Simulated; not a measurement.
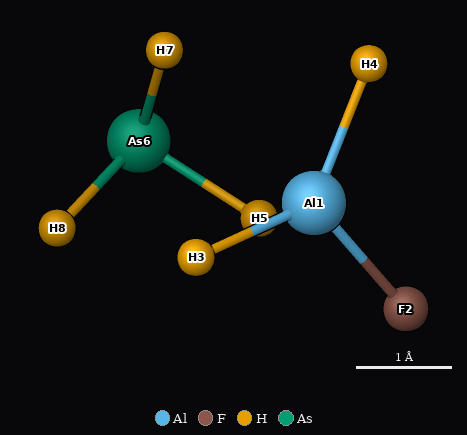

*The input geometry (ball-and-stick view, seen at a tilt; atoms are numbered from 1 in the order of the input). Sticks mark near contacts.*

Bond lengths as drawn: Al–F 1.68 Å, Al–H 1.58 Å and As–H 1.52 to 1.53 Å.

**AlAsH₅F: nudged elastic band**

AlAsH₅F, computed with UKS PBE0-D4/def2-SVP.

One setting was made poor on purpose. It belongs to a series of runs on one base structure; here: band between the two ends. Figures and captions count atoms from 1; the log counts them from 0 in places.

**Output**
```
Engine: dft, aarch64-unknown-linux-gnu
Functional definition: PBE0
  parameter a = 0.25
  parameter kappa = 0.804
  parameter beta = 0.06672455060314922
  exchange = (1 - a)*pbe_x(kappa = kappa, mu = beta*pi^2/3) + a*exact_x
  correlation = pbe_c(beta = beta)
919 factors; integrals over basis functions are off by at most 5.9e-4 eV
mean field evaluation 1: about -70210.6484 eV, gradient 2.4e1 eV
mean field evaluation 2: about -70207.2303 eV, gradient 4.2e1 eV
mean field evaluation 4: about -70212.6017 eV, gradient 7.6e-1 eV
mean field evaluation 8: about -70212.6107 eV, gradient 6.8e-3 eV
mean field -70212.61073039 eV, -2580.2658525251 hartree, gradient 5.7e-5 eV, S^2 0.000000; 0 other end points of the search recorded, 0 dependent functions left out
the calculation of the forces begins
reference -70212.61075967 eV, -2580.2658536009 hartree; 30, 30 occupied and 59, 59 virtual orbitals, 919 factors
921 factors; integrals over basis functions are off by at most 1.4e-3 eV
mean field evaluation 16: about -70210.7798 eV, gradient 1.9e1 eV
mean field -70211.78209578 eV, -2580.2354007649 hartree, gradient 9.1e-6 eV, S^2 0.000000; 0 other end points of the search recorded, 0 dependent functions left out
[... from here on the field's lines of each further geometry are left out, up to the last ...]
NEB iter   1: max|band force component| = 3.845e0 eV/Å  barrier→ = 2.1062 eV  barrier← = 1.2784 eV  Δτ_max = 0.2000 Å  (186 SCF iters)
NEB iter   2: max|band force component| = 2.679e0 eV/Å  barrier→ = 1.3250 eV  barrier← = 0.4971 eV  Δτ_max = 0.2000 Å  (146 SCF iters)
NEB iter   3: max|band force component| = 1.860e0 eV/Å  barrier→ = 1.1973 eV  barrier← = 0.3694 eV  Δτ_max = 0.1789 Å  (143 SCF iters)
NEB iter   4: max|band force component| = 9.400e-1 eV/Å  barrier→ = 1.0875 eV  barrier← = 0.2596 eV  Δτ_max = 0.2000 Å  (146 SCF iters)
NEB iter   5: max|band force component| = 4.800e-1 eV/Å  barrier→ = 0.9789 eV  barrier← = 0.1510 eV  CI = image 4  Δτ_max = 0.1507 Å  (140 SCF iters)
NEB iter   6: max|band force component| = 3.687e-1 eV/Å  barrier→ = 1.0127 eV  barrier← = 0.1849 eV  CI = image 4  Δτ_max = 0.0563 Å  (139 SCF iters)
NEB iter   7: max|band force component| = 2.433e-1 eV/Å  barrier→ = 1.0050 eV  barrier← = 0.1772 eV  CI = image 4  Δτ_max = 0.0266 Å  (140 SCF iters)
NEB iter   8: max|band force component| = 8.873e-2 eV/Å  barrier→ = 1.0004 eV  barrier← = 0.1726 eV  CI = image 4  Δτ_max = 0.0325 Å  (137 SCF iters)
NEB iter   9: max|band force component| = 3.356e-2 eV/Å  barrier→ = 1.0001 eV  barrier← = 0.1722 eV  CI = image 4  Δτ_max = 0.0191 Å  (131 SCF iters)
the calculation of the forces begins
reference -70211.71347590 eV, -2580.2328790308 hartree; 30, 30 occupied and 59, 59 virtual orbitals, 921 factors
921 factors; integrals over basis functions are off by at most 1.2e-3 eV
mean field -70211.60583202 eV, -2580.2289231909 hartree, gradient 2.5e-5 eV, S^2 0.000000; 1 other end points of the search recorded, 0 dependent functions left out
the calculation of the forces begins
reference -70211.60585961 eV, -2580.2289242050 hartree; 30, 30 occupied and 59, 59 virtual orbitals, 921 factors
NEB iter  10: max|band force component| = 2.042e-2 eV/Å  barrier→ = 0.9999 eV  barrier← = 0.1721 eV  CI = image 4  Δτ_max = 0.0000 Å  (257 SCF iters)
```

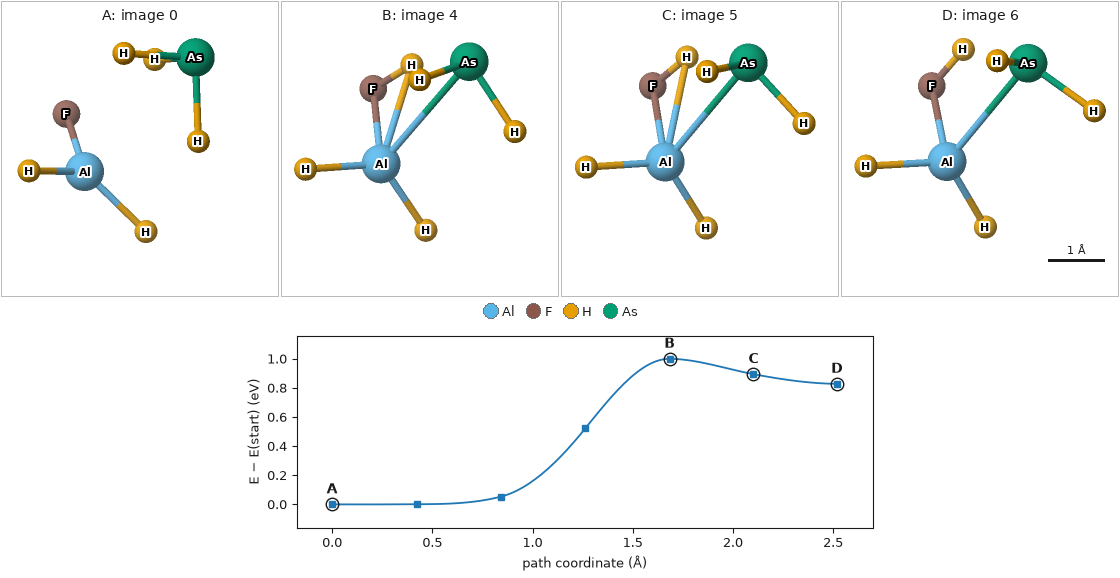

*Images of the last band (counted from 0; ball-and-stick, seen at a tilt) above the energy along the path; the line is a cubic interpolation that uses the forces.*

The highest image is number 4, 1.000 eV above the start and 0.172 eV above the end (the climbing image); the end lies 0.828 eV above the start. The path is 2.52 Å long. The band converged in 10 iterations.

```
Total energy: -70211.72891217 eV, -2580.2334463030 hartree
Atom 0 at     0.107115    -0.049333    -0.978220 Å, force     0.012510     0.000485     0.010277 eV/Å
Atom 1 at    -1.589958    -0.824709    -0.630373 Å, force    -0.009673     0.003453     0.003729 eV/Å
Atom 2 at     1.105511    -1.190507    -1.427640 Å, force    -0.000227     0.000428    -0.004652 eV/Å
Atom 3 at    -0.113499     1.340364    -1.700084 Å, force     0.002325     0.000545    -0.004348 eV/Å
Atom 4 at    -1.237849    -0.538653     0.378976 Å, force    -0.006477    -0.013492    -0.002157 eV/Å
Atom 5 at    -0.023156     0.177463     1.667130 Å, force    -0.004939     0.006997    -0.001864 eV/Å
Atom 6 at     0.417643     1.562307     1.220411 Å, force    -0.000329     0.004399     0.003023 eV/Å
Atom 7 at     1.334093    -0.477134     1.469898 Å, force     0.006810    -0.002815    -0.004007 eV/Å
Dipole moment:     0.038224     0.023382     0.082036 e Å
this run last wrote the band of iteration 10 to [file]
```

**The last band as extended XYZ (Å, eV, eV/Å)**
```
8
Properties=species:S:1:pos:R:3:forces:R:3 image=0 energy=-70212.72882
Al   -0.0677   -0.0570   -1.2971   -0.0053   0.0024   0.0112
F    -1.4599   -0.9956   -1.3331    0.0066   0.0057  -0.0032
H     1.3120   -0.8275   -1.2748    0.0035  -0.0107  -0.0033
H    -0.2625    1.4882   -1.5745   -0.0046   0.0023  -0.0049
H    -1.0105   -0.3284    0.9043    0.0003  -0.0024   0.0041
As   -0.0599    0.2569    1.9535   -0.0013  -0.0007  -0.0092
H     0.5395    1.2509    0.9586   -0.0005   0.0021   0.0050
H     1.0089   -0.7879    1.6632    0.0013   0.0014   0.0003
8
Properties=species:S:1:pos:R:3:forces:R:3 image=1 energy=-70212.72796
Al   -0.0764   -0.1105   -1.3032   -0.0042   0.0008   0.0185
F    -1.5374   -0.9385   -1.3361    0.0034   0.0001  -0.0152
H     1.2362   -0.9921   -1.2947    0.0008   0.0013  -0.0054
H    -0.1495    1.4477   -1.5644   -0.0006  -0.0007  -0.0090
H    -0.9493   -0.3610    0.8687   -0.0109  -0.0025   0.0045
As   -0.0522    0.2108    1.9718    0.0076  -0.0017   0.0111
H     0.3926    1.3869    1.1082    0.0027   0.0038  -0.0064
H     1.1359   -0.6435    1.5498    0.0013  -0.0012   0.0020
8
Properties=species:S:1:pos:R:3:forces:R:3 image=2 energy=-70212.67568
Al   -0.0425   -0.1275   -1.2259   -0.0725  -0.0469  -0.1342
F    -1.5594   -0.8627   -1.0992   -0.0296  -0.0370  -0.2390
H     1.1918   -1.1073   -1.3587    0.0135   0.0109   0.0375
H    -0.0499    1.4110   -1.5922    0.0143   0.0097   0.0354
H    -0.9437   -0.3791    0.7552    0.1077   0.0738   0.2235
As   -0.0697    0.1489    1.9051    0.0409   0.0334   0.1563
H     0.2755    1.4570    1.2018   -0.0369  -0.0262  -0.0413
H     1.1979   -0.5406    1.4140   -0.0373  -0.0177  -0.0382
8
Properties=species:S:1:pos:R:3:forces:R:3 image=3 energy=-70212.20631
Al    0.0156   -0.0948   -1.0842   -0.4587  -0.2628  -0.4657
F    -1.5546   -0.8294   -0.8346    0.0796  -0.0341  -0.6921
H     1.1513   -1.1488   -1.4023    0.0657   0.0430   0.1101
H    -0.0771    1.3785   -1.6526    0.0696   0.0412   0.1079
H    -1.0430   -0.4359    0.5675    0.8290   0.4931   0.9464
As   -0.0871    0.1417    1.7579   -0.1461  -0.0378   0.3877
H     0.3396    1.5021    1.2092   -0.2041  -0.1642  -0.1978
H     1.2552   -0.5136    1.4393   -0.2351  -0.0785  -0.1966
8
Properties=species:S:1:pos:R:3:forces:R:3 image=4 energy=-70211.72889
Al    0.1071   -0.0493   -0.9782    0.0125   0.0005   0.0103
F    -1.5900   -0.8247   -0.6304   -0.0097   0.0035   0.0037
H     1.1055   -1.1905   -1.4276   -0.0002   0.0004  -0.0047
H    -0.1135    1.3404   -1.7001    0.0023   0.0005  -0.0043
H    -1.2378   -0.5387    0.3790   -0.0065  -0.0135  -0.0022
As   -0.0232    0.1775    1.6671   -0.0049   0.0070  -0.0019
H     0.4176    1.5623    1.2204   -0.0003   0.0044   0.0030
H     1.3341   -0.4771    1.4699    0.0068  -0.0028  -0.0040
8
Properties=species:S:1:pos:R:3:forces:R:3 image=5 energy=-70211.83444
Al    0.1645   -0.0353   -0.9507    0.0439   0.0140   0.0170
F    -1.6570   -0.8534   -0.6090   -0.0342  -0.0091  -0.0154
H     1.0458   -1.2457   -1.4716   -0.0204  -0.0084  -0.0346
H    -0.1520    1.2808   -1.7762   -0.0137  -0.0162  -0.0312
H    -1.4676   -0.6364    0.3250   -0.1445  -0.0818  -0.0486
As    0.0791    0.2352    1.5618    0.0469   0.0160  -0.0684
H     0.5361    1.6588    1.3252    0.0577   0.0527   0.0953
H     1.4510   -0.4042    1.5956    0.0643   0.0327   0.0859
8
Properties=species:S:1:pos:R:3:forces:R:3 image=6 energy=-70211.90098
Al    0.1923   -0.0429   -0.9908   -0.0005  -0.0004  -0.0106
F    -1.6875   -0.8500   -0.5991    0.0091   0.0018  -0.0188
H     0.9531   -1.3187   -1.5524   -0.0042   0.0018   0.0027
H    -0.2036    1.2072   -1.8869    0.0005  -0.0037   0.0039
H    -1.6560   -0.7059    0.3405   -0.0034   0.0022   0.0289
As    0.2016    0.2894    1.4662    0.0059  -0.0009  -0.0217
H     0.6409    1.7379    1.4745   -0.0041  -0.0025   0.0079
H     1.5593   -0.3173    1.7483   -0.0034   0.0017   0.0076
```

The run was set up as follows.

**The input**
```yaml
crystal:
  periodic: [false, false, false]
  atoms:
    - { symbol: Al, position_ang: [-0.067665, -0.056956, -1.2971] }
    - { symbol: F, position_ang: [-1.459881, -0.995583, -1.333086] }
    - { symbol: H, position_ang: [1.312015, -0.827458, -1.274766] }
    - { symbol: H, position_ang: [-0.262498, 1.488208, -1.574541] }
    - { symbol: H, position_ang: [-1.010546, -0.328368, 0.904282] }
    - { symbol: As, position_ang: [-0.059916, 0.256936, 1.953486] }
    - { symbol: H, position_ang: [0.539524, 1.250921, 0.95864] }
    - { symbol: H, position_ang: [1.008866, -0.787901, 1.663185] }
magnetization:
  spin_polarized: true
basis:
  gaussian: { orbitals: def2-SVP }
hamiltonian:
  xc: pbe0
  dispersion: d4
neb:
  order_check: false
  images: 5
  f_tol: 0.03
  max_iterations: 60
  initial_path: linear
  final_atoms:
    - { symbol: Al, position_ang: [0.26297056, 0.06630712, -0.97312569] }
    - { symbol: F, position_ang: [-1.61168665, -0.82592591, -0.80590016] }
    - { symbol: H, position_ang: [1.10376892, -1.12343062, -1.6053282] }
    - { symbol: H, position_ang: [-0.1103488, 1.39281299, -1.76273476] }
    - { symbol: H, position_ang: [-1.65137149, -0.78044689, 0.14332817] }
    - { symbol: As, position_ang: [0.08787005, 0.13917016, 1.4990217] }
    - { symbol: H, position_ang: [0.47681886, 1.5896587, 1.68842491] }
    - { symbol: H, position_ang: [1.44187756, -0.45834654, 1.81641404] }
```

Run as:
```bash
dft run input.yaml --threads 2 --pin off --max-ram 3072MiB --backend cpu --events-out ev --progress --plain --runs-dir out
```

**Summary**

```json
{"quantity": "outcome", "value": "converged"}
{"quantity": "highest image above the start", "value": "1.000 eV"}
{"quantity": "highest image above the end", "value": "0.172 eV"}
{"quantity": "hardware", "value": "2 threads of Arm Neoverse V1, 24 GiB of memory available, shared host"}
{"quantity": "wall time", "value": "2.9 min (CPU time 5.5 min)"}
{"quantity": "peak memory", "value": "0.26 GiB"}
```

**Notes**

A deliberately poor setting: straight start. Whether the highest image is a saddle point, and of what order, was not checked.
